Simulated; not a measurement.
# Simulated STM of Pb(111)-(2x2)-Cl, bridge site, part 2 of 3

What would an STM show on Pb(111)-(2x2)-Cl, bridge site at several biases?

Plane-wave DFT, PBE, built-in PAW (the session's first sound run).

So far, work function, upper face (eV): step 2 (relaxing the slab) 5.20.

### Step 3. Band densities for the images

This step: plane-wave DFT, PBE, built-in PAW; Tersoff-Hamann images.

In the Tersoff-Hamann model the current follows the density of the states between the Fermi level and the bias, at the tip's place. That density is a faint tail, so the mesh is dense, empty bands are added and converged tightly, and narrow windows give the spectrum.

File input.yaml:

```yaml
crystal:
  lattice:
    - [7.0003571337, 0.0, 0.0]
    - [3.5001785669, 6.0624871134, 0.0]
    - [0.0, 0.0, 27.3994673425]
  atoms:
    - { symbol: Pb, position: [0.0, 0.0, 0.3102250089] }
    - { symbol: Pb, position: [0.0, 0.5, 0.3102250089] }
    - { symbol: Pb, position: [0.5, 0.0, 0.3102250089] }
    - { symbol: Pb, position: [0.5, 0.5, 0.3102250089] }
    - { symbol: Pb, position: [0.166666665, 0.16666667, 0.4145293662] }
    - { symbol: Pb, position: [0.166666665, 0.66666667, 0.4145293662] }
    - { symbol: Pb, position: [0.666666665, 0.16666667, 0.4145293662] }
    - { symbol: Pb, position: [0.666666665, 0.66666667, 0.4145293662] }
    - { symbol: Pb, position: [0.3372939969, 0.3342560464, 0.5236088252] }
    - { symbol: Pb, position: [0.331308963, 0.8373820741, 0.5257321439] }
    - { symbol: Pb, position: [0.8284499566, 0.3342560464, 0.5236088252] }
    - { symbol: Pb, position: [0.8375230682, 0.8249538637, 0.5213379426] }
    - { symbol: Pb, position: [0.0018581289, -0.0045841354, 0.6336191102] }
    - { symbol: Pb, position: [-0.0011691531, 0.5023383061, 0.6256625658] }
    - { symbol: Pb, position: [0.5027260065, -0.0045841354, 0.6336191102] }
    - { symbol: Pb, position: [0.5044308462, 0.4911383076, 0.6280045148] }
    - { symbol: Cl, position: [0.2481973946, 0.0036052109, 0.715787568] }
kpoints:
  mp_grid: { grid: [12, 12, 1] }
hamiltonian:
  xc: pbe
scf:
  occupations: { method: fermi_dirac, width: 0.05 }
  convergence: { dr2_threshold: 1.0e-09 }
  n_extra_bands: 33
efield:
  axis: 3
  dipole_correction: true
  ramp_position: 0.97
  ramp_width: 0.06
output:
  band_densities:
    - { e_range: [-0.3, 0] }
    - { e_range: [-1.0, 0] }
    - { e_range: [-2.0, 0] }
    - { e_range: [0, 0.3] }
    - { e_range: [0, 1.0] }
    - { e_range: [0, 2.0] }
    - { e_range: [-2.0, -1.8] }
    - { e_range: [-1.8, -1.6] }
    - { e_range: [-1.6, -1.4] }
    - { e_range: [-1.4, -1.2] }
    - { e_range: [-1.2, -1.0] }
    - { e_range: [-1.0, -0.8] }
    - { e_range: [-0.8, -0.6] }
    - { e_range: [-0.6, -0.4] }
    - { e_range: [-0.4, -0.2] }
    - { e_range: [-0.2, 0.0] }
    - { e_range: [0.0, 0.2] }
    - { e_range: [0.2, 0.4] }
    - { e_range: [0.4, 0.6] }
    - { e_range: [0.6, 0.8] }
    - { e_range: [0.8, 1.0] }
    - { e_range: [1.0, 1.2] }
    - { e_range: [1.2, 1.4] }
    - { e_range: [1.4, 1.6] }
    - { e_range: [1.6, 1.8] }
    - { e_range: [1.8, 2.0] }
  band_residual_tolerance: 0.0001
  dos: { projected: true, e_range: [-5, 4] }
  write_potential: true
  write_density: true
  volumetric_format: npy
```

On the command line:

```console
> dft run input.yaml --threads 4 --pin off --max-ram 12288MiB --backend cpu --events-out ev --progress --plain --runs-dir out
```

Numbers of over 12 decimals in the logs are rounded to 6 here.

Output:

```text
[...]
Crystal: 17 atoms, lattice volume = 1162.822 Å³
Basis set: ecut = 420 eV, 22765 PW (Γ)
Bands: 149, of which v1, the nominal top of the filled ones, is band 116 counted from 1 (115 counted from 0)
Symmetry: 2 space group operations
[...]
k-points: 43 of 144 (time reversal used)
[...]
SCF iter   1: F=—  HF=-191582.191556 eV  |F-HF|=—  |Δ(HF+E_count)|=         —  Δρ=1.16e-3  dr2=3.09e-1  ethr=1.77e-3  p=-0.273 e·Å  D=-4.25e-2 V/Å  ΔV_dip=1.16 eV  dr2_dipole=1.84e-1  V_vac-E_F(+/−)=4.89/3.73 eV  ⟨swp⟩=6.9  Hψ=25934  notcnv=0  defer=493
[...]
SCF iter   9: F=-191582.182111 eV  HF=-191582.182111 eV  |F-HF|=2.62e-10  |Δ(HF+E_count)|=   2.44e-9  Δρ=1.62e-7  dr2=4.93e-10  ethr=1.00e-12  p=-0.330 e·Å  D=-5.14e-2 V/Å  ΔV_dip=1.41 eV  dr2_dipole=2.43e-11  V_vac-E_F(+/−)=5.21/3.80 eV  ⟨swp⟩=19.3  Hψ=40207  notcnv=0
SCF 1 converged in 9 iterations: F = -191582.182111 eV  dr2 = 4.93e-10
[...]
WARN: The output density's exchange-correlation potential varies sharply where the density is thin. Do not read a vacuum level from v_tot or v_xc, or from such a field of the output density. On a cell that repeats whose density bears no net charge and no dipole along the vacuum's axis use v_es (v_loc + v_h of the components); under efield.dipole_correction with no amplitude use v_es + v_field, which holds any externa [...]
SCF converged after 9 iterations
Free energy (F): -191582.182111 eV
[...]
Internal energy: -191582.110910 eV  (E = F + TS)
E sigma→0 (E₀):  -191582.146510 eV
Entropy (-TS):   -0.071201 eV (-4.188 meV/atom)
Fermi energy:    2.136452 eV
Dipole field:    D = -0.051365 V/Å  (p = -0.330082 e·Å, saw-weighted, corrected)
Work function:   Φ+ = 5.2075 eV   Φ− = 3.8001 eV
[...]
--- Band table (eV; the first three rows and the last of 43) ---
  k-point 0: bands = [... 112 lower, 0.2629, 1.0543, 2.9028, 3.0128, 3.0858, 3.1752, 3.3164, 3.3437, ... 29 higher]
  k-point 1: bands = [... 112 lower, 0.3791, 1.0860, 2.5903, 2.8506, 2.9376, 3.2239, 3.4763, 3.4887, ... 29 higher]
  k-point 2: bands = [... 112 lower, 0.7841, 1.1886, 2.1279, 2.6312, 2.7177, 3.2904, 3.5382, 3.6309, ... 29 higher]
  k-point 42: bands = [... 112 lower, 1.4169, 1.6186, 1.7955, 1.9741, 2.1082, 2.4771, 2.5204, 2.8931, ... 29 higher]
--- Band densities, each state counted as filled ---
  window                                       electrons  max residual (eV)  cut levels
  e_range: [-0.3, 0]                            2.722222             2.8e-6           0
  e_range: [-1, 0]                              9.583333             2.8e-6           0
  e_range: [-2, 0]                             19.916667             2.8e-6           0
  e_range: [0, 0.3]                             2.444444             4.3e-5           0
  e_range: [0, 1]                               8.486111             4.9e-5           0
  e_range: [0, 2]                              20.500000             4.9e-5           0
  e_range: [-2, -1.8]                           2.680556             2.2e-6           0
  e_range: [-1.8, -1.6]                         2.861111             2.0e-6           0
  e_range: [-1.6, -1.4]                         1.972222             2.0e-6           0
  e_range: [-1.4, -1.2]                         1.486111             1.9e-6           0
  e_range: [-1.2, -1]                           1.333333             2.3e-6           0
  e_range: [-1, -0.8]                           2.277778             2.0e-6           0
  e_range: [-0.8, -0.6]                         2.041667             2.0e-6           0
  e_range: [-0.6, -0.4]                         1.611111             2.4e-6           0
  e_range: [-0.4, -0.2]                         1.875000             2.4e-6           0
  e_range: [-0.2, 0]                            1.777778             2.8e-6           0
  e_range: [0, 0.2]                             1.819444             4.3e-5           0
  e_range: [0.2, 0.4]                           0.916667             4.5e-5           0
  e_range: [0.4, 0.6]                           2.027778             4.9e-5           0
  e_range: [0.6, 0.8]                           1.638889             2.9e-5           0
  e_range: [0.8, 1]                             2.083333             3.3e-5           0
  e_range: [1, 1.2]                             2.805556             3.0e-5           0
  e_range: [1.2, 1.4]                           2.527778             3.1e-5           0
  e_range: [1.4, 1.6]                           2.402778             3.1e-5           0
  e_range: [1.6, 1.8]                           2.513889             3.2e-5           0
  e_range: [1.8, 2]                             1.763889             3.2e-5           0
```

Wall time 3.2 min (4 threads of AMD EPYC 9R14 (Zen 4), shared host); peak memory 8.8 GiB; 13 min of CPU time.

In the SCF lines HF is the Harris–Foulkes energy and dr2 the Hartree energy of the density residual, in eV; the loop may stop once dr2 is under the threshold and the program's other checks hold. Hψ counts applications of the Hamiltonian.

Numbers from this step:

```yaml
energy_at_zero_smearing: -191582.1465 eV
work_function_upper_face: 5.207 eV
work_function_lower_face: 3.800 eV
dipole_along_the_normal: -0.3301 e·Å
decay_constant_at_minus_0p3_v: 1.300 Å⁻¹
decay_constant_at_minus_1_v: 1.330 Å⁻¹
decay_constant_at_minus_2_v: 1.367 Å⁻¹
decay_constant_at_plus_0p3_v: 1.280 Å⁻¹
decay_constant_at_plus_1_v: 1.256 Å⁻¹
decay_constant_at_plus_2_v: 1.074 Å⁻¹
step_between_the_vacuum_levels: 1.407 eV
```

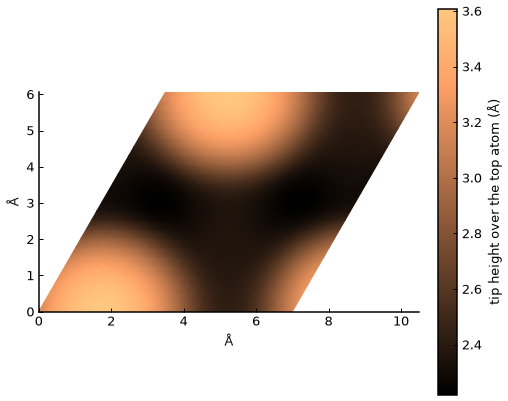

Tip height over the top atom over a1 and a2. Constant current at the density 5.355e-06 e/Å^3, sample bias +1 V. The cell is repeated, with its origin at the lower left corner.

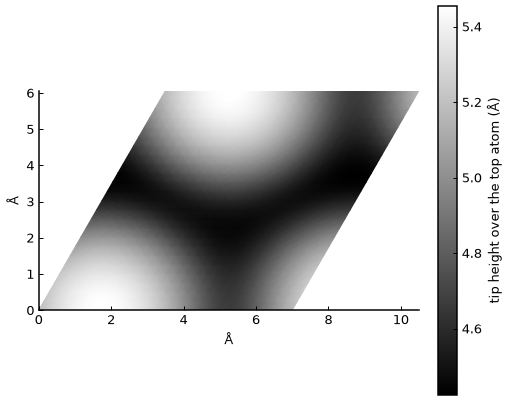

Tip height over the top atom over a1 and a2. Constant current at the density 3.538e-08 e/Å^3, sample bias +1 V. The cell is repeated, with its origin at the lower left corner.

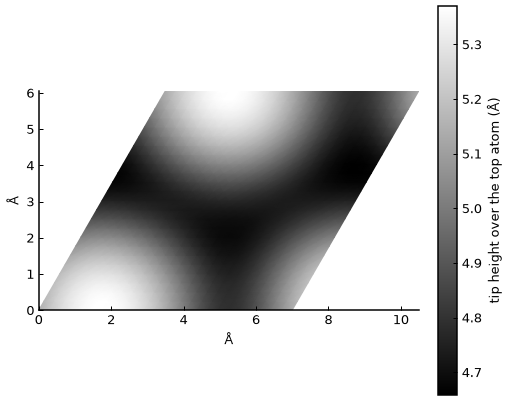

Tip height over the top atom over a1 and a2. Constant current at the density 3.985e-07 e/Å^3, sample bias +2 V. The cell is repeated, with its origin at the lower left corner.

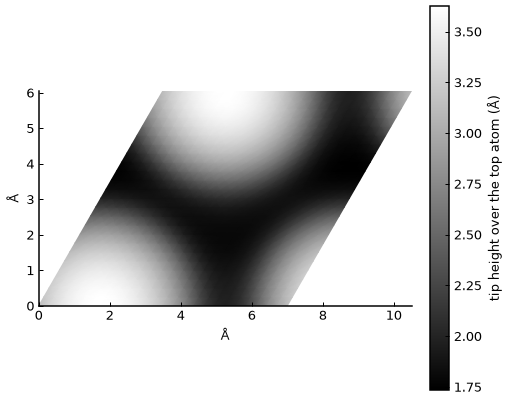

Tip height over the top atom over a1 and a2. Constant current at the density 2.802e-06 e/Å^3, sample bias -0.3 V. The cell is repeated, with its origin at the lower left corner.

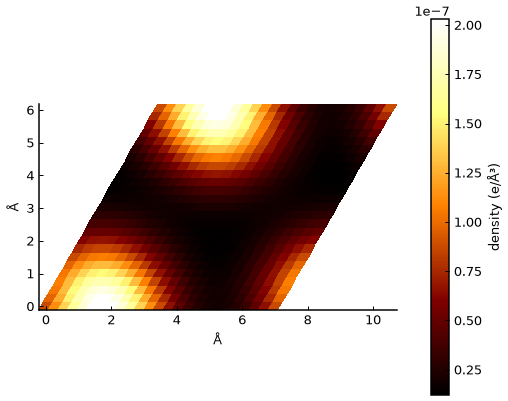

Density over a1 and a2. Constant height 5 Å over the top atom, sample bias -2 V. The cell is repeated, with its origin at the lower left corner.

Local density of states 4 A over the top atom against energy, zero at the Fermi level; values in e/(Å³ eV):

```csv
energy (eV),mean over the cell,over Cl (atom 17),over Pb (atom 13)
-1.90,2.9e-7,1.4e-6,4.0e-7
-1.70,3.3e-7,1.8e-6,4.8e-7
-1.50,2.3e-7,1.2e-6,3.5e-7
-1.30,1.1e-7,4.9e-7,1.6e-7
-1.10,5.0e-7,2.0e-6,6.9e-7
-0.90,9.7e-7,4.3e-6,1.4e-6
-0.70,3.4e-7,1.4e-6,5.4e-7
-0.50,3.0e-7,1.4e-6,4.7e-7
-0.30,4.4e-7,2.0e-6,6.8e-7
-0.10,8.2e-7,3.9e-6,1.3e-6
0.10,7.6e-7,3.7e-6,1.2e-6
0.30,2.4e-7,1.1e-6,3.9e-7
0.50,4.3e-7,1.8e-6,6.5e-7
0.70,3.4e-7,1.3e-6,5.5e-7
0.90,3.9e-7,1.4e-6,6.1e-7
1.10,2.3e-6,4.1e-6,2.7e-6
1.30,3.7e-6,9.8e-6,4.9e-6
1.50,3.1e-6,9.3e-6,4.5e-6
1.70,3.6e-6,1.2e-5,5.4e-6
1.90,1.6e-6,4.2e-6,2.3e-6
```

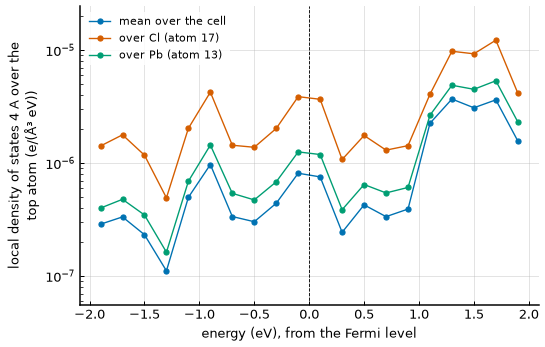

Local density of states 4 A over the top atom against energy.

States from 0 to 2 eV. Planar mean of the window's density against height over the top atom:

```csv
height over the top atom (Å),planar mean of the window's density (e/Å³)
1.50,7.2e-4
1.75,4.2e-4
2.00,2.5e-4
2.25,1.4e-4
2.50,8.5e-5
2.75,4.9e-5
3.00,2.9e-5
3.25,1.7e-5
3.50,9.7e-6
3.75,5.6e-6
4.00,3.3e-6
4.25,1.9e-6
4.50,1.1e-6
4.75,6.7e-7
5.00,4.0e-7
5.25,2.4e-7
5.50,1.5e-7
5.75,9.8e-8
6.00,6.8e-8
6.25,5.2e-8
6.50,4.5e-8
```

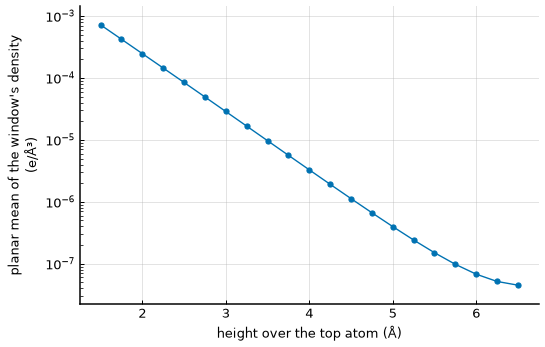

Planar mean of the window's density, plotted against height over the top atom.

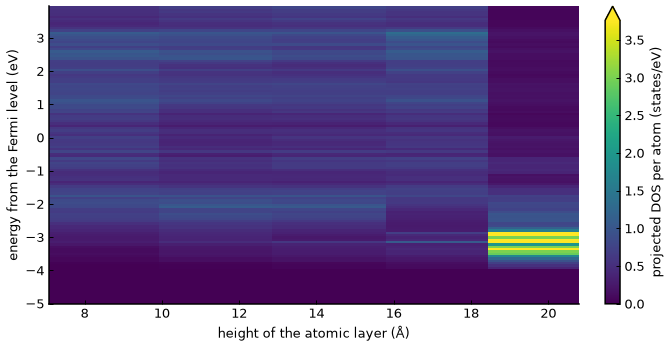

Projected DOS per atom over height of the atomic layer and energy from the Fermi level. Layers: Pb4 Pb4 Pb4 Pb4 Cl from below.

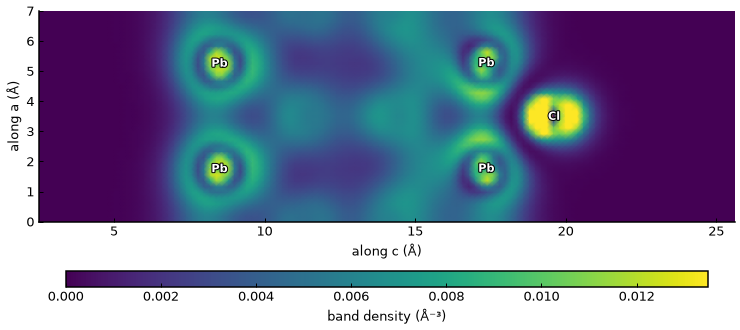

Band density in the ca plane at fractional y = 0.000, with atoms of Pb and Cl within 0.2 Å of it. The map starts off the cell's origin, so that atoms lie inside it. The far vacuum is left out of the map.

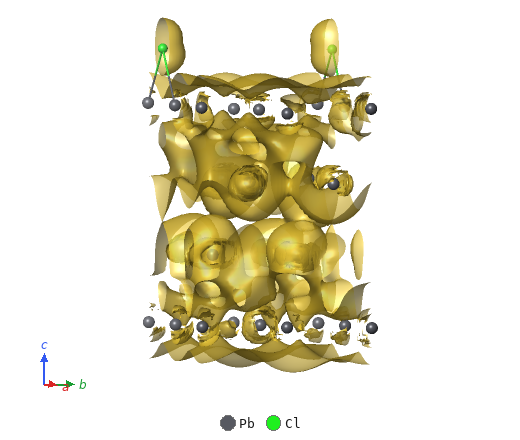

Surface of band density = 0.0044 Å⁻³, which holds about 70 % of the integral of its size. Bonds to atoms that aren't drawn are left out.

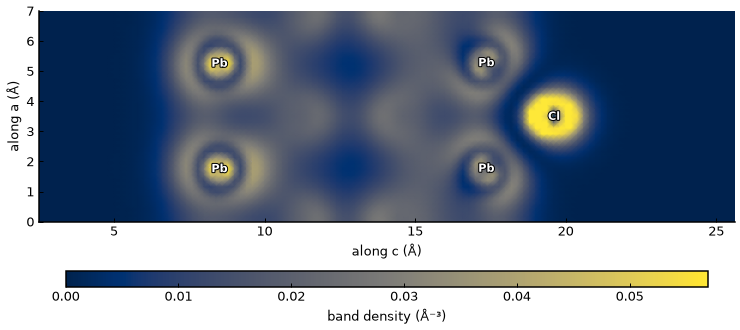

Band density in the ca plane at fractional y = 0.000, with atoms of Pb and Cl within 0.2 Å of it. The map starts off the cell's origin, so that atoms lie inside it. The far vacuum is left out of the map.

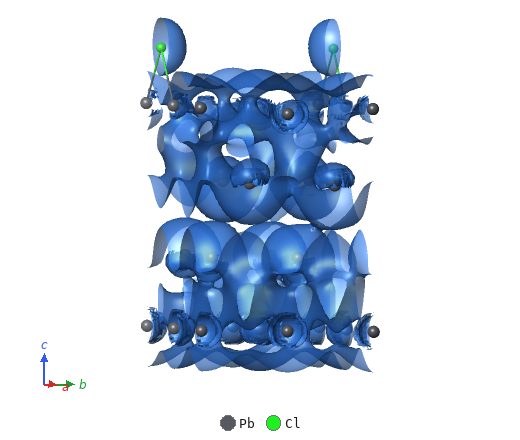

Surface of band density = 0.016 Å⁻³, which holds about 70 % of the integral of its size. Bonds to atoms that aren't drawn are left out.

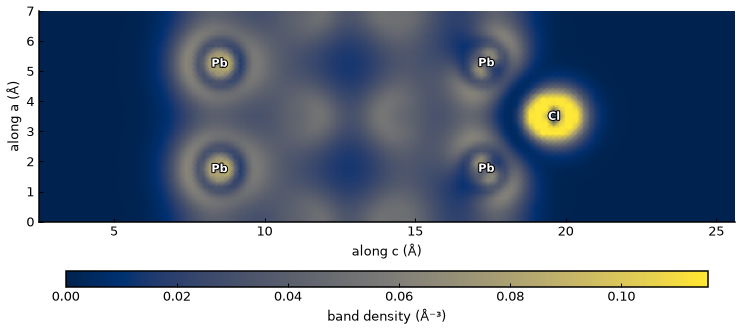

Band density in the ca plane at fractional y = 0.000, with atoms of Pb and Cl within 0.2 Å of it. The map starts off the cell's origin, so that atoms lie inside it. The far vacuum is left out of the map.

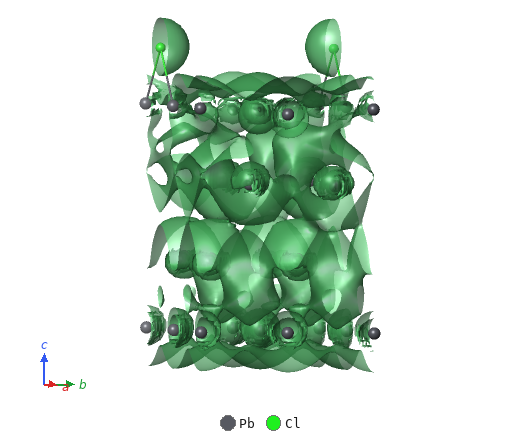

Surface of band density = 0.034 Å⁻³, which holds about 70 % of the integral of its size. Bonds to atoms that aren't drawn are left out.

By hand: a state at energy E under a flat barrier decays with κ = 0.512 √(barrier in eV) Å⁻¹. For the window at +0.3 V the mean barrier is 5.21 − (+0.15) = 5.06 eV, so κ = 1.15 Å⁻¹ for states at the zone centre; the fit gives 1.28 Å⁻¹. It is larger, as for states with momentum along the surface, which decay faster.

Over the biases and setpoints the corrugation runs from 0.72 to 1.9 Å.

[end of part 2 of 3]

[Logs are printed without paths, hosts, clocks, repeated set-up lines and the standing remarks that a program may print on its own settings, such as how far it seeks lower states.]

[Hosts, paths, dates, database ids (printed as entryN), source tags and the programs' standing remarks are cut or masked in the printed files.]
